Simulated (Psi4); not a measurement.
# How methods differ on CH7SbSi (SMILES [CH3][SbH][SiH3])

CH7SbSi has 10 atoms, charge 0, and is taken as a singlet. SMILES: `[CH3][SbH][SiH3]`. Geometry: optimised at PBE0/def2-TZVP.

Each level gives the dipole moment (D). The values are calculated.

```json
{"level": "PBE-D4/def2-TZVPP (density fitting, core potential)", "kind": "GGA", "program": "Psi4", "value (D)": "0.82", "CPU time": "47 s"}
{"level": "r2SCAN-D4/def2-TZVPP (density fitting, core potential)", "kind": "meta-GGA", "program": "Psi4", "value (D)": "0.82", "CPU time": "1.7 min"}
{"level": "B3LYP-D4/def2-TZVPP (density fitting, core potential)", "kind": "global hybrid", "program": "Psi4", "value (D)": "0.77", "CPU time": "41 s"}
{"level": "PBE0-D4/def2-TZVPP (density fitting, core potential)", "kind": "global hybrid", "program": "Psi4", "value (D)": "0.79", "CPU time": "38 s"}
{"level": "wB97M-V/def2-TZVPP (density fitting, core potential)", "kind": "range-separated hybrid", "program": "Psi4", "value (D)": "0.72", "CPU time": "1.9 min"}
```

The values span 0.72 to 0.82 D. Magnitudes only. CPU times are rough (shared hosts).

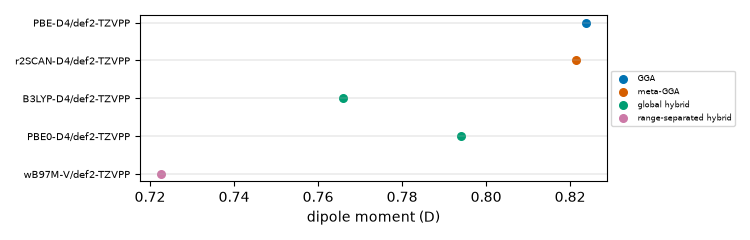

The values of the table, level by level.

Hardware for the timed runs behind this: 2 threads of Intel Xeon 6975P-C (Granite Rapids). The machines were shared with other jobs.
